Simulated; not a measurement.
# Molecular dynamics of BH₃Cl₂O (part 1 of 4)

The run: molecular dynamics of BH₃Cl₂O. Method and program: RKS LDA/def2-SVP.

It belongs to a series of runs on one base structure; here: dynamics from the highest image of the converged band. Figures and captions count atoms from 1; the log counts them from 0 in places.

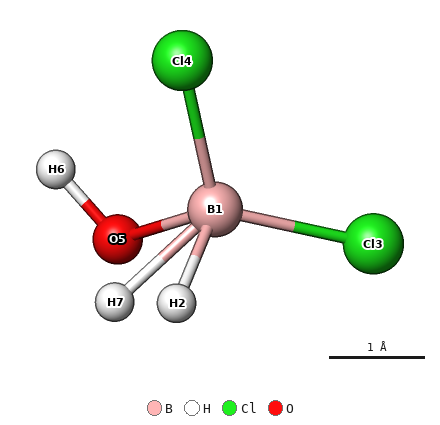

The structure as given in the input (ball-and-stick view, seen at a tilt; atoms are numbered from 1 in the order of the input). Bond lengths as drawn: B–Cl 1.77 to 1.79 Å, B–H 1.37 to 1.44 Å, B–O 1.52 Å and H–O 0.98 Å.

### Key numbers

| quantity | value |
| --- | --- |
| outcome | finished |
| mean temperature over the second half | 1727 K |
| trajectory | 200 steps, 100 fs |
| ensemble | nve |
| temperature in the input | 300.0 K |
| time step | 0.5 fs |
| potential energy (last step) | −27706.4049 eV |
| mean-field energy (last step) | −27706.4049 eV |
| largest force (length of the vector) (last step) | 1.855 eV/Å |
| hardware | 1 thread of Intel Xeon (Granite Rapids), 32 GiB of memory available, shared host |
| wall time | 1.7 min |
| peak memory | 0.18 GiB |

### Remarks

So short a trajectory is not equilibrated.

### The input
```yaml
crystal:
  periodic: [false, false, false]
  atoms:
    - { symbol: B, position_ang: [0.07011, -0.323992, 0.000474] }
    - { symbol: H, position_ang: [-0.000275, 0.173249, 1.273756] }
    - { symbol: Cl, position_ang: [1.543053, 0.320682, -0.738126] }
    - { symbol: Cl, position_ang: [-1.504563, 0.015149, -0.787021] }
    - { symbol: O, position_ang: [0.180765, -1.778829, 0.422438] }
    - { symbol: H, position_ang: [-0.667894, -2.212809, 0.182014] }
    - { symbol: H, position_ang: [0.013206, -0.880952, 1.325666] }
basis:
  gaussian: { orbitals: def2-SVP }
hamiltonian:
  xc: lda
md:
  timestep: 0.5
  n_steps: 200
  ensemble: nve
  temperature: 300.0
  initial_velocities: maxwell_boltzmann
  seed: 7470
```

Command:
```bash
dft run input.yaml --threads 1 --pin off --max-ram 2048MiB --backend cpu --events-out ev --progress --plain --runs-dir out
```

### What the program printed
```
Engine: dft, x86_64-unknown-linux-gnu
Functional definition: SPW92
  exchange = slater_x
  correlation = pw_c
861 factors; their error is unknown
mean field evaluation 1: about -27701.3666 eV, gradient 4.7e1 eV
mean field evaluation 2: about -27685.5692 eV, gradient 1.0e2 eV
mean field evaluation 4: about -27705.3382 eV, gradient 4.2e0 eV
mean field evaluation 8: about -27705.3447 eV, gradient 1.2e-1 eV
mean field evaluation 16: about -27705.3448 eV, gradient 2.2e-5 eV
mean field -27705.34477816 eV, -1018.1526412404 hartree, gradient 2.2e-5 eV, S^2 0.000000; 0 other end points of the search recorded, 0 dependent functions left out
the calculation of the forces begins
reference -27705.34480289 eV, -1018.1526421489 hartree; 25, 25 occupied and 54, 54 virtual orbitals, 861 factors
md step     0: t =     0.00 fs  T =   300.0 K  F+E_penalty+E_count = -27705.34477816 eV  E_kin = 0.193890 eV  conserved = -27705.15088817 eV  (25 SCF iters)
these checks for a lower state are left out or cut short: starts, cluster_reference, orbital_swaps, neighbouring_geometries, increment
861 factors; their error is unknown
mean field -27705.34091224 eV, -1018.1524991701 hartree, gradient 9.2e-6 eV, S^2 0.000000; 0 other end points of the search recorded, 0 dependent functions left out
the calculation of the forces begins
reference -27705.34093685 eV, -1018.1525000746 hartree; 25, 25 occupied and 54, 54 virtual orbitals, 861 factors
md step     1: t =     0.50 fs  T =   294.1 K  F+E_penalty+E_count = -27705.34091224 eV  E_kin = 0.190098 eV  conserved = -27705.15081469 eV  (28 SCF iters)
[... from here on the SCF iterations and repeated set-up lines of each step are left out, up to the last step ...]
md step     2: t =     1.00 fs  T =   278.8 K  F+E_penalty+E_count = -27705.33072507 eV  E_kin = 0.180197 eV  conserved = -27705.15052765 eV  (28 SCF iters)
md step     3: t =     1.50 fs  T =   260.9 K  F+E_penalty+E_count = -27705.31877702 eV  E_kin = 0.168623 eV  conserved = -27705.15015361 eV  (28 SCF iters)
md step     4: t =     2.00 fs  T =   249.0 K  F+E_penalty+E_count = -27705.31085268 eV  E_kin = 0.160948 eV  conserved = -27705.14990446 eV  (29 SCF iters)
md step     5: t =     2.50 fs  T =   248.9 K  F+E_penalty+E_count = -27705.31077987 eV  E_kin = 0.160853 eV  conserved = -27705.14992690 eV  (28 SCF iters)
md step     6: t =     3.00 fs  T =   260.1 K  F+E_penalty+E_count = -27705.31826759 eV  E_kin = 0.168088 eV  conserved = -27705.15017992 eV  (28 SCF iters)
md step     7: t =     3.50 fs  T =   277.0 K  F+E_penalty+E_count = -27705.32950161 eV  E_kin = 0.179027 eV  conserved = -27705.15047427 eV  (28 SCF iters)
md step     8: t =     4.00 fs  T =   292.9 K  F+E_penalty+E_count = -27705.33994220 eV  E_kin = 0.189314 eV  conserved = -27705.15062862 eV  (28 SCF iters)
md step     9: t =     4.50 fs  T =   304.1 K  F+E_penalty+E_count = -27705.34709174 eV  E_kin = 0.196512 eV  conserved = -27705.15057999 eV  (27 SCF iters)
md step    10: t =     5.00 fs  T =   311.3 K  F+E_penalty+E_count = -27705.35155214 eV  E_kin = 0.201172 eV  conserved = -27705.15038036 eV  (27 SCF iters)
md step    11: t =     5.50 fs  T =   319.0 K  F+E_penalty+E_count = -27705.35632496 eV  E_kin = 0.206194 eV  conserved = -27705.15013080 eV  (27 SCF iters)
md step    12: t =     6.00 fs  T =   333.2 K  F+E_penalty+E_count = -27705.36528510 eV  E_kin = 0.215362 eV  conserved = -27705.14992357 eV  (27 SCF iters)
md step    13: t =     6.50 fs  T =   358.8 K  F+E_penalty+E_count = -27705.38171124 eV  E_kin = 0.231892 eV  conserved = -27705.14981950 eV  (27 SCF iters)
md step    14: t =     7.00 fs  T =   398.3 K  F+E_penalty+E_count = -27705.40728536 eV  E_kin = 0.257440 eV  conserved = -27705.14984542 eV  (27 SCF iters)
md step    15: t =     7.50 fs  T =   451.2 K  F+E_penalty+E_count = -27705.44163837 eV  E_kin = 0.291640 eV  conserved = -27705.14999829 eV  (27 SCF iters)
md step    16: t =     8.00 fs  T =   514.0 K  F+E_penalty+E_count = -27705.48241442 eV  E_kin = 0.332171 eV  conserved = -27705.15024340 eV  (27 SCF iters)
md step    17: t =     8.50 fs  T =   580.8 K  F+E_penalty+E_count = -27705.52587616 eV  E_kin = 0.375367 eV  conserved = -27705.15050904 eV  (27 SCF iters)
md step    18: t =     9.00 fs  T =   645.8 K  F+E_penalty+E_count = -27705.56809138 eV  E_kin = 0.417399 eV  conserved = -27705.15069213 eV  (26 SCF iters)
md step    19: t =     9.50 fs  T =   705.3 K  F+E_penalty+E_count = -27705.60655950 eV  E_kin = 0.455866 eV  conserved = -27705.15069303 eV  (27 SCF iters)
md step    20: t =    10.00 fs  T =   760.0 K  F+E_penalty+E_count = -27705.64168707 eV  E_kin = 0.491201 eV  conserved = -27705.15048561 eV  (27 SCF iters)
md step    21: t =    10.50 fs  T =   815.2 K  F+E_penalty+E_count = -27705.67705591 eV  E_kin = 0.526877 eV  conserved = -27705.15017884 eV  (28 SCF iters)
md step    22: t =    11.00 fs  T =   878.3 K  F+E_penalty+E_count = -27705.71765899 eV  E_kin = 0.567675 eV  conserved = -27705.14998443 eV  (28 SCF iters)
md step    23: t =    11.50 fs  T =   954.1 K  F+E_penalty+E_count = -27705.76669734 eV  E_kin = 0.616633 eV  conserved = -27705.15006398 eV  (28 SCF iters)
md step    24: t =    12.00 fs  T =  1041.0 K  F+E_penalty+E_count = -27705.82317258 eV  E_kin = 0.672782 eV  conserved = -27705.15039063 eV  (28 SCF iters)
md step    25: t =    12.50 fs  T =  1131.8 K  F+E_penalty+E_count = -27705.88225528 eV  E_kin = 0.731478 eV  conserved = -27705.15077688 eV  (28 SCF iters)
md step    26: t =    13.00 fs  T =  1217.7 K  F+E_penalty+E_count = -27705.93803913 eV  E_kin = 0.787004 eV  conserved = -27705.15103553 eV  (28 SCF iters)
md step    27: t =    13.50 fs  T =  1292.4 K  F+E_penalty+E_count = -27705.98640008 eV  E_kin = 0.835305 eV  conserved = -27705.15109474 eV  (28 SCF iters)
md step    28: t =    14.00 fs  T =  1354.2 K  F+E_penalty+E_count = -27706.02622316 eV  E_kin = 0.875233 eV  conserved = -27705.15099060 eV  (28 SCF iters)
md step    29: t =    14.50 fs  T =  1405.2 K  F+E_penalty+E_count = -27706.05898052 eV  E_kin = 0.908179 eV  conserved = -27705.15080170 eV  (27 SCF iters)
md step    30: t =    15.00 fs  T =  1449.7 K  F+E_penalty+E_count = -27706.08755475 eV  E_kin = 0.936949 eV  conserved = -27705.15060528 eV  (27 SCF iters)
md step    31: t =    15.50 fs  T =  1492.4 K  F+E_penalty+E_count = -27706.11500690 eV  E_kin = 0.964543 eV  conserved = -27705.15046378 eV  (27 SCF iters)
md step    32: t =    16.00 fs  T =  1536.6 K  F+E_penalty+E_count = -27706.14354617 eV  E_kin = 0.993122 eV  conserved = -27705.15042394 eV  (27 SCF iters)
md step    33: t =    16.50 fs  T =  1583.3 K  F+E_penalty+E_count = -27706.17377301 eV  E_kin = 1.023265 eV  conserved = -27705.15050795 eV  (27 SCF iters)
md step    34: t =    17.00 fs  T =  1630.3 K  F+E_penalty+E_count = -27706.20433958 eV  E_kin = 1.053640 eV  conserved = -27705.15069944 eV  (27 SCF iters)
md step    35: t =    17.50 fs  T =  1673.1 K  F+E_penalty+E_count = -27706.23225801 eV  E_kin = 1.081330 eV  conserved = -27705.15092818 eV  (27 SCF iters)
md step    36: t =    18.00 fs  T =  1706.6 K  F+E_penalty+E_count = -27706.25405250 eV  E_kin = 1.102979 eV  conserved = -27705.15107378 eV  (26 SCF iters)
md step    37: t =    18.50 fs  T =  1727.7 K  F+E_penalty+E_count = -27706.26763848 eV  E_kin = 1.116628 eV  conserved = -27705.15101097 eV  (26 SCF iters)
md step    38: t =    19.00 fs  T =  1738.3 K  F+E_penalty+E_count = -27706.27418814 eV  E_kin = 1.123491 eV  conserved = -27705.15069752 eV  (26 SCF iters)
md step    39: t =    19.50 fs  T =  1745.9 K  F+E_penalty+E_count = -27706.27863941 eV  E_kin = 1.128385 eV  conserved = -27705.15025488 eV  (26 SCF iters)
md step    40: t =    20.00 fs  T =  1760.5 K  F+E_penalty+E_count = -27706.28775430 eV  E_kin = 1.137821 eV  conserved = -27705.14993358 eV  (26 SCF iters)
md step    41: t =    20.50 fs  T =  1789.3 K  F+E_penalty+E_count = -27706.30635314 eV  E_kin = 1.156417 eV  conserved = -27705.14993597 eV  (26 SCF iters)
md step    42: t =    21.00 fs  T =  1832.1 K  F+E_penalty+E_count = -27706.33433446 eV  E_kin = 1.184087 eV  conserved = -27705.15024734 eV  (26 SCF iters)
md step    43: t =    21.50 fs  T =  1881.8 K  F+E_penalty+E_count = -27706.36688444 eV  E_kin = 1.216227 eV  conserved = -27705.15065790 eV  (26 SCF iters)
md step    44: t =    22.00 fs  T =  1928.9 K  F+E_penalty+E_count = -27706.39758423 eV  E_kin = 1.246644 eV  conserved = -27705.15093985 eV  (26 SCF iters)
md step    45: t =    22.50 fs  T =  1966.4 K  F+E_penalty+E_count = -27706.42189204 eV  E_kin = 1.270904 eV  conserved = -27705.15098853 eV  (26 SCF iters)
md step    46: t =    23.00 fs  T =  1992.9 K  F+E_penalty+E_count = -27706.43885509 eV  E_kin = 1.288018 eV  conserved = -27705.15083718 eV  (27 SCF iters)
md step    47: t =    23.50 fs  T =  2011.6 K  F+E_penalty+E_count = -27706.45070337 eV  E_kin = 1.300109 eV  conserved = -27705.15059433 eV  (26 SCF iters)
md step    48: t =    24.00 fs  T =  2028.2 K  F+E_penalty+E_count = -27706.46119527 eV  E_kin = 1.310816 eV  conserved = -27705.15037924 eV  (26 SCF iters)
md step    49: t =    24.50 fs  T =  2047.7 K  F+E_penalty+E_count = -27706.47372525 eV  E_kin = 1.323444 eV  conserved = -27705.15028138 eV  (26 SCF iters)
md step    50: t =    25.00 fs  T =  2072.6 K  F+E_penalty+E_count = -27706.48985374 eV  E_kin = 1.339508 eV  conserved = -27705.15034582 eV  (26 SCF iters)
md step    51: t =    25.50 fs  T =  2101.2 K  F+E_penalty+E_count = -27706.50856337 eV  E_kin = 1.357998 eV  conserved = -27705.15056542 eV  (26 SCF iters)
md step    52: t =    26.00 fs  T =  2128.3 K  F+E_penalty+E_count = -27706.52638569 eV  E_kin = 1.375510 eV  conserved = -27705.15087569 eV  (26 SCF iters)
md step    53: t =    26.50 fs  T =  2146.5 K  F+E_penalty+E_count = -27706.53846970 eV  E_kin = 1.387313 eV  conserved = -27705.15115644 eV  (26 SCF iters)
md step    54: t =    27.00 fs  T =  2149.5 K  F+E_penalty+E_count = -27706.54051085 eV  E_kin = 1.389251 eV  conserved = -27705.15125984 eV  (26 SCF iters)
md step    55: t =    27.50 fs  T =  2135.2 K  F+E_penalty+E_count = -27706.53103525 eV  E_kin = 1.379952 eV  conserved = -27705.15108277 eV  (26 SCF iters)
md step    56: t =    28.00 fs  T =  2107.7 K  F+E_penalty+E_count = -27706.51289472 eV  E_kin = 1.362233 eV  conserved = -27705.15066212 eV  (25 SCF iters)
md step    57: t =    28.50 fs  T =  2077.0 K  F+E_penalty+E_count = -27706.49257199 eV  E_kin = 1.342360 eV  conserved = -27705.15021237 eV  (26 SCF iters)
md step    58: t =    29.00 fs  T =  2053.0 K  F+E_penalty+E_count = -27706.47689180 eV  E_kin = 1.326884 eV  conserved = -27705.15000823 eV  (25 SCF iters)
md step    59: t =    29.50 fs  T =  2040.5 K  F+E_penalty+E_count = -27706.46894001 eV  E_kin = 1.318769 eV  conserved = -27705.15017060 eV  (27 SCF iters)
md step    60: t =    30.00 fs  T =  2035.8 K  F+E_penalty+E_count = -27706.46628910 eV  E_kin = 1.315727 eV  conserved = -27705.15056249 eV  (26 SCF iters)
md step    61: t =    30.50 fs  T =  2030.1 K  F+E_penalty+E_count = -27706.46299918 eV  E_kin = 1.312086 eV  conserved = -27705.15091347 eV  (26 SCF iters)
md step    62: t =    31.00 fs  T =  2015.5 K  F+E_penalty+E_count = -27706.45364918 eV  E_kin = 1.302622 eV  conserved = -27705.15102748 eV  (26 SCF iters)
md step    63: t =    31.50 fs  T =  1989.0 K  F+E_penalty+E_count = -27706.43636372 eV  E_kin = 1.285482 eV  conserved = -27705.15088184 eV  (26 SCF iters)
md step    64: t =    32.00 fs  T =  1953.7 K  F+E_penalty+E_count = -27706.41328341 eV  E_kin = 1.262700 eV  conserved = -27705.15058343 eV  (26 SCF iters)
md step    65: t =    32.50 fs  T =  1916.6 K  F+E_penalty+E_count = -27706.38900374 eV  E_kin = 1.238727 eV  conserved = -27705.15027656 eV  (27 SCF iters)
md step    66: t =    33.00 fs  T =  1885.0 K  F+E_penalty+E_count = -27706.36833671 eV  E_kin = 1.218260 eV  conserved = -27705.15007641 eV  (26 SCF iters)
md step    67: t =    33.50 fs  T =  1863.5 K  F+E_penalty+E_count = -27706.35444803 eV  E_kin = 1.204403 eV  conserved = -27705.15004539 eV  (26 SCF iters)
md step    68: t =    34.00 fs  T =  1853.1 K  F+E_penalty+E_count = -27706.34782325 eV  E_kin = 1.197633 eV  conserved = -27705.15018978 eV  (26 SCF iters)
md step    69: t =    34.50 fs  T =  1850.1 K  F+E_penalty+E_count = -27706.34615208 eV  E_kin = 1.195688 eV  conserved = -27705.15046392 eV  (27 SCF iters)
md step    70: t =    35.00 fs  T =  1847.9 K  F+E_penalty+E_count = -27706.34507800 eV  E_kin = 1.194302 eV  conserved = -27705.15077646 eV  (27 SCF iters)
md step    71: t =    35.50 fs  T =  1839.2 K  F+E_penalty+E_count = -27706.33969100 eV  E_kin = 1.188686 eV  conserved = -27705.15100509 eV  (28 SCF iters)
md step    72: t =    36.00 fs  T =  1818.7 K  F+E_penalty+E_count = -27706.32646881 eV  E_kin = 1.175433 eV  conserved = -27705.15103589 eV  (28 SCF iters)
md step    73: t =    36.50 fs  T =  1785.9 K  F+E_penalty+E_count = -27706.30502148 eV  E_kin = 1.154195 eV  conserved = -27705.15082645 eV  (28 SCF iters)
md step    74: t =    37.00 fs  T =  1745.6 K  F+E_penalty+E_count = -27706.27866213 eV  E_kin = 1.128197 eV  conserved = -27705.15046491 eV  (28 SCF iters)
md step    75: t =    37.50 fs  T =  1706.3 K  F+E_penalty+E_count = -27706.25297238 eV  E_kin = 1.102813 eV  conserved = -27705.15015897 eV  (28 SCF iters)
md step    76: t =    38.00 fs  T =  1675.0 K  F+E_penalty+E_count = -27706.23263321 eV  E_kin = 1.082522 eV  conserved = -27705.15011169 eV  (27 SCF iters)
md step    77: t =    38.50 fs  T =  1652.6 K  F+E_penalty+E_count = -27706.21840997 eV  E_kin = 1.068051 eV  conserved = -27705.15035896 eV  (26 SCF iters)
md step    78: t =    39.00 fs  T =  1633.8 K  F+E_penalty+E_count = -27706.20662973 eV  E_kin = 1.055897 eV  conserved = -27705.15073225 eV  (26 SCF iters)
md step    79: t =    39.50 fs  T =  1610.2 K  F+E_penalty+E_count = -27706.19166353 eV  E_kin = 1.040667 eV  conserved = -27705.15099614 eV  (27 SCF iters)
md step    80: t =    40.00 fs  T =  1575.8 K  F+E_penalty+E_count = -27706.16944774 eV  E_kin = 1.018430 eV  conserved = -27705.15101727 eV  (27 SCF iters)
md step    81: t =    40.50 fs  T =  1529.9 K  F+E_penalty+E_count = -27706.13957059 eV  E_kin = 0.988754 eV  conserved = -27705.15081655 eV  (27 SCF iters)
md step    82: t =    41.00 fs  T =  1476.9 K  F+E_penalty+E_count = -27706.10505446 eV  E_kin = 0.954545 eV  conserved = -27705.15050974 eV  (27 SCF iters)
md step    83: t =    41.50 fs  T =  1424.1 K  F+E_penalty+E_count = -27706.07063502 eV  E_kin = 0.920412 eV  conserved = -27705.15022284 eV  (27 SCF iters)
md step    84: t =    42.00 fs  T =  1378.2 K  F+E_penalty+E_count = -27706.04080173 eV  E_kin = 0.890761 eV  conserved = -27705.15004023 eV  (27 SCF iters)
md step    85: t =    42.50 fs  T =  1343.7 K  F+E_penalty+E_count = -27706.01842645 eV  E_kin = 0.868433 eV  conserved = -27705.14999352 eV  (27 SCF iters)
md step    86: t =    43.00 fs  T =  1321.6 K  F+E_penalty+E_count = -27706.00422107 eV  E_kin = 0.854151 eV  conserved = -27705.15007028 eV  (26 SCF iters)
md step    87: t =    43.50 fs  T =  1310.1 K  F+E_penalty+E_count = -27705.99691707 eV  E_kin = 0.846688 eV  conserved = -27705.15022952 eV  (26 SCF iters)
md step    88: t =    44.00 fs  T =  1305.2 K  F+E_penalty+E_count = -27705.99393714 eV  E_kin = 0.843523 eV  conserved = -27705.15041404 eV  (25 SCF iters)
md step    89: t =    44.50 fs  T =  1302.5 K  F+E_penalty+E_count = -27705.99235376 eV  E_kin = 0.841798 eV  conserved = -27705.15055604 eV  (25 SCF iters)
md step    90: t =    45.00 fs  T =  1298.8 K  F+E_penalty+E_count = -27705.99000843 eV  E_kin = 0.839424 eV  conserved = -27705.15058419 eV  (25 SCF iters)
md step    91: t =    45.50 fs  T =  1293.8 K  F+E_penalty+E_count = -27705.98662887 eV  E_kin = 0.836178 eV  conserved = -27705.15045122 eV  (25 SCF iters)
md step    92: t =    46.00 fs  T =  1290.9 K  F+E_penalty+E_count = -27705.98447353 eV  E_kin = 0.834283 eV  conserved = -27705.15019061 eV  (25 SCF iters)
md step    93: t =    46.50 fs  T =  1296.2 K  F+E_penalty+E_count = -27705.98769024 eV  E_kin = 0.837741 eV  conserved = -27705.14994926 eV  (25 SCF iters)
md step    94: t =    47.00 fs  T =  1315.4 K  F+E_penalty+E_count = -27706.00003215 eV  E_kin = 0.850121 eV  conserved = -27705.14991112 eV  (25 SCF iters)
md step    95: t =    47.50 fs  T =  1349.2 K  F+E_penalty+E_count = -27706.02212532 eV  E_kin = 0.871985 eV  conserved = -27705.15014032 eV  (25 SCF iters)
md step    96: t =    48.00 fs  T =  1392.6 K  F+E_penalty+E_count = -27706.05053784 eV  E_kin = 0.900028 eV  conserved = -27705.15051017 eV  (25 SCF iters)
md step    97: t =    48.50 fs  T =  1437.1 K  F+E_penalty+E_count = -27706.07963510 eV  E_kin = 0.928824 eV  conserved = -27705.15081073 eV  (25 SCF iters)
md step    98: t =    49.00 fs  T =  1475.8 K  F+E_penalty+E_count = -27706.10469642 eV  E_kin = 0.953784 eV  conserved = -27705.15091268 eV  (25 SCF iters)
md step    99: t =    49.50 fs  T =  1505.7 K  F+E_penalty+E_count = -27706.12393134 eV  E_kin = 0.973106 eV  conserved = -27705.15082569 eV  (24 SCF iters)
md step   100: t =    50.00 fs  T =  1528.4 K  F+E_penalty+E_count = -27706.13845361 eV  E_kin = 0.987810 eV  conserved = -27705.15064316 eV  (24 SCF iters)
md step   101: t =    50.50 fs  T =  1548.0 K  F+E_penalty+E_count = -27706.15093000 eV  E_kin = 1.000467 eV  conserved = -27705.15046319 eV  (26 SCF iters)
md step   102: t =    51.00 fs  T =  1568.5 K  F+E_penalty+E_count = -27706.16407062 eV  E_kin = 1.013725 eV  conserved = -27705.15034609 eV  (26 SCF iters)
md step   103: t =    51.50 fs  T =  1592.6 K  F+E_penalty+E_count = -27706.17963753 eV  E_kin = 1.029322 eV  conserved = -27705.15031589 eV  (26 SCF iters)
md step   104: t =    52.00 fs  T =  1621.0 K  F+E_penalty+E_count = -27706.19801900 eV  E_kin = 1.047641 eV  conserved = -27705.15037788 eV  (26 SCF iters)
md step   105: t =    52.50 fs  T =  1651.9 K  F+E_penalty+E_count = -27706.21813523 eV  E_kin = 1.067607 eV  conserved = -27705.15052854 eV  (26 SCF iters)
```
